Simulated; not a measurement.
# Bands, cutoff and cost in G0W0 for SiO (puckered monolayer (GeS type)), part 2 of 2

Wanted: a G0W0 gap for SiO (puckered monolayer (GeS type)) that is converged in bands and cutoff, or an estimate of the limit.

G0W0 on PBE, plane waves, PAW; PAW set soft_1. Known limits of the many-body steps: not at the basis limit; coarse mesh for a sheet.

So far. Step 4 (643 empty bands, screening to 90 eV): Against the run with 4×6×1 mesh, 299 empty bands, screening to 54 eV, PAW set soft_1 files, the gap moves by +0.05 eV. Step 5 (Changing the k mesh: 2×4×1 mesh, 299 empty bands …): Against the run with 4×6×1 mesh, 299 empty bands, screening to 54 eV, PAW set soft_1 files, the gap moves by −0.22 eV.

## Step 6: Changing the k mesh: 2×2×1 mesh, 299 empty bands, screening to 54 eV, PAW set soft_1 files

Contents of input.yaml:

```yaml
crystal:
  lattice:
    - [4.5089660309, 0.0, 0.0]
    - [0.0, 2.6859207781, 0.0]
    - [0.0, 0.0, 27.4]
  atoms:
    - { symbol: Si, position: [0.1910117887, 0.0, 0.5381102152] }
    - { symbol: O, position: [0.4089882113, 0.5, 0.510104564] }
    - { symbol: Si, position: [0.6910117887, 0.5, 0.4618897848] }
    - { symbol: O, position: [-0.0910117887, 0.0, 0.489895436] }
  periodic: [true, true, false]
kpoints:
  mp_grid: { grid: [2, 2, 1] }
hamiltonian:
  xc: pbe
  pseudopotentials: { kind: paw, paw: { folder: soft_1 } }
scf:
  occupations: { method: fixed }
gw:
  n_empty_bands: 299
  ecut_chi: 54.0
  qp_bands: [v2, c2]
  qp_kpoints: band_edges
  screening: { model: contour_deformation }
```

Launch:

```sh
dft run input.yaml --threads 4 --pin off --max-ram 17510MiB --backend cpu --events-out ev --progress --plain --runs-dir out
```

Numbers of over 12 decimals in the logs are rounded to 6 here.

What it wrote:

```text
[...]
Crystal: 4 atoms, lattice volume = 331.834 Å³
Basis set: ecut = 420 eV, 6533 PW (Γ)
Bands: 14, of which v1, the nominal top of the filled ones, is band 10 counted from 1 (9 counted from 0)
Symmetry: 4 space group operations
[...]
k-points: 4
[...]
2    11     -2.5494    -6.4618    -3.7696   -10.3532  0.6600    -2.4263    -2.4276  root
     2    12     -2.5494    -6.4618    -3.7696   -10.3532  0.6600    -2.4263    -2.4276  root
     3     9     -5.7063   -15.7728     1.9050   -14.0891  0.6147    -5.4884    -5.4851  root
     3    10     -5.7063   -15.7728     1.9050   -14.0891  0.6147    -5.4884    -5.4851  root
     3    11     -3.3254    -9.4572    -3.4983   -12.9334  0.6133    -3.3475    -3.3476  root
     3    12     -3.3254    -9.4572    -3.4983   -12.9334  0.6133    -3.3475    -3.3476  root
[key lines of the parts left out:]
SCF converged after 8 iterations
Free energy (F): -2405.415827 eV
Fermi energy:    -5.324872 eV
```

Run time: 20 s. Hardware: 4 threads of Arm Neoverse V1, shared host; peak memory 1.7 GiB.

This step gave:

| Quantity | Value |
| --- | --- |
| bands summed | 309 |
| plane waves in the screening matrix | 319 |
| G0W0 gap on the mesh | 1.801 eV |
| k of the valence top | 0, -0.5, 0 |
| k of the conduction bottom | 0, -0.5, 0 |
| starting gap on the mesh | 1.406 eV |
| least direct G0W0 gap on the computed points | 1.801 eV |

Against the run with 2×4×1 mesh, 299 empty bands, screening to 54 eV, PAW set soft_1 files, the gap moves by −0.48 eV, while the start moved by −0.03 eV.

## Step 7: Changing the k mesh: 6×10×1 mesh, 299 empty bands, screening to 54 eV, PAW set soft_1 files

Edit input.yaml of step 6 so:

```diff
@@ -12,3 +12,3 @@
 kpoints:
-  mp_grid: { grid: [2, 2, 1] }
+  mp_grid: { grid: [6, 10, 1] }
 hamiltonian:
```

What it wrote:

```text
[...]
Crystal: 4 atoms, lattice volume = 331.834 Å³
Basis set: ecut = 420 eV, 6533 PW (Γ)
Bands: 14, of which v1, the nominal top of the filled ones, is band 10 counted from 1 (9 counted from 0)
Symmetry: 4 space group operations
[...]
k-points: 24 of 60 (time reversal used)
[...]
18    10     -7.8851   -17.6381     3.1741   -14.0161  0.5882    -8.3529    -8.3330  root ?
[...]
23     9     -5.8458   -15.4879     1.0318   -14.0751  0.6789    -6.2367    -6.2267  root
    23    10     -5.8458   -15.4879     1.0318   -14.0751  0.6789    -6.2367    -6.2267  root
    23    11     -3.4317    -9.6706    -2.6617   -13.0002  0.6896    -2.7257    -2.7638  root
    23    12     -3.4317    -9.6706    -2.6617   -13.0002  0.6896    -2.7257    -2.7638  root
[key lines of the parts left out:]
SCF converged after 8 iterations
Free energy (F): -2406.811136 eV
Fermi energy:    -5.472319 eV
```

Wall time 7 min (4 threads); peak memory 2.8 GiB; 27 min of CPU time.

This step gave:

* bands summed: 309
* plane waves in the screening matrix: 319
* G0W0 gap on the mesh: 2.623 eV
* k of the valence top: 0, -0.5, 0
* k of the conduction bottom: 0, -0.5, 0
* starting gap on the mesh: 1.460 eV
* least direct G0W0 gap on the computed points: 2.623 eV

Against the run with 2×2×1 mesh, 299 empty bands, screening to 54 eV, PAW set soft_1 files, the gap moves by +0.82 eV, while the start moved by +0.05 eV.

## Step 8: Side by side

Times are wall times on 4 threads of Arm Neoverse V1, shared host, good to a factor of about two.

```
  mesh           files            frequency  bands summed  cutoff (eV)  start (eV)  G0W0 (eV)     time  host memory (GiB)
 4×6×1  PAW set soft_1  contour deformation           115           27       1.455      2.421     31 s               1.00
 4×6×1  PAW set soft_1  contour deformation           309           54       1.455      2.501  2.4 min                2.4
 4×6×1  PAW set soft_1  contour deformation           653           90       1.455      2.549   11 min                6.4
 2×4×1  PAW set soft_1  contour deformation           309           54       1.439      2.278     45 s                2.5
 2×2×1  PAW set soft_1  contour deformation           309           54       1.406      1.801     20 s                1.7
6×10×1  PAW set soft_1  contour deformation           309           54       1.460      2.623    7 min                2.8
```

The parts of the quasiparticle energy at the two band edges (eV; QP = start + Σx + Σc − Vxc):

```
      run               edge  start      Σx     Σc     Vxc     Z     QP
115 bands        valence top  -5.47  -15.38   1.58  -13.66  0.68  -5.61
115 bands  conduction bottom  -4.01   -9.04  -2.80  -12.66  0.69  -3.19
309 bands        valence top  -5.47  -15.38   1.32  -13.66  0.67  -5.87
309 bands  conduction bottom  -4.01   -9.04  -2.97  -12.66  0.68  -3.37
653 bands        valence top  -5.47  -15.38   1.15  -13.66  0.66  -6.04
653 bands  conduction bottom  -4.01   -9.04  -3.10  -12.66  0.68  -3.49
```

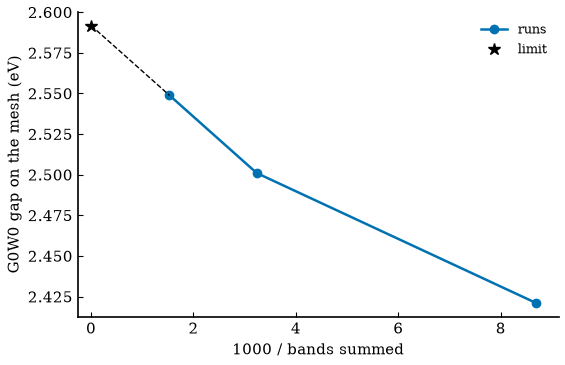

The gap against one over the number of bands; the dashed line carries the two highest rungs to the limit.

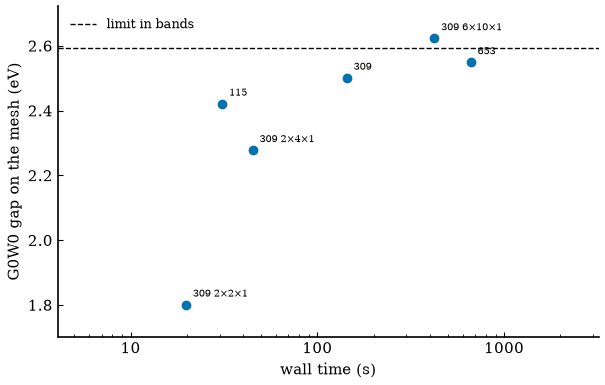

Result against wall time.

## Step 9: Results

```
115 bands, 27 eV                    : 2.421 eV
309 bands, 54 eV                    : 2.501 eV
653 bands, 90 eV                    : 2.549 eV
estimated limit in bands and cutoff : 2.59 eV
mesh and start                      : 4×6×1, PBE
```

**Reading.** A line in one over the bands through the two highest rungs gives 2.59 eV, +0.04 eV from the top rung; the pair below gives 2.55 eV, so the estimate is still climbing. The rungs stand 0.17 eV (115 bands), 0.09 eV (309 bands) and 0.04 eV (653 bands) from it. From 115 to 653 bands the gap moves by +0.13 eV while the time grows 21-fold. Σc changes by −0.43 eV at the valence top and −0.30 eV at the conduction bottom, so the levels themselves move more than the gap between them. On the 2×4×1 mesh in place of 4×6×1 the gap differs by −0.22 eV, of which −0.02 eV is already in the start. On the 2×2×1 mesh in place of 4×6×1 the gap differs by −0.70 eV, of which −0.05 eV is already in the start. On the 6×10×1 mesh in place of 4×6×1 the gap differs by +0.12 eV, of which +0.004 eV is already in the start. The cheapest rung within 0.1 eV of this estimate is that with 309 bands (2.4 min). The 4×6×1 mesh misses a band edge: over a band path and its finer mesh (run apart) the PBE gap is 1.41 eV, so the G0W0 gap over the zone may lie about 0.05 eV below its value on the mesh. The mesh in the plane is coarse for a sheet; gap and any exciton binding can still move on denser ones.

[Paths, hosts, dates, memory and timing lines, banners, echoed tables and standing remarks are left out of the program output.]

[Logs are printed without paths, hosts, clocks, repeated set-up lines and the standing remarks that a program may print on its own settings, such as how far it seeks lower states.]

[Runs of the session that timed out or met a known fault of the program may be left out.]

[Cells called generated may have been cut or substituted from an entry of the Crystallography Open Database or the Materials Project.]

[Hosts, paths, dates, database ids (printed as entryN), source tags and the programs' standing remarks are cut or masked in the printed files.]
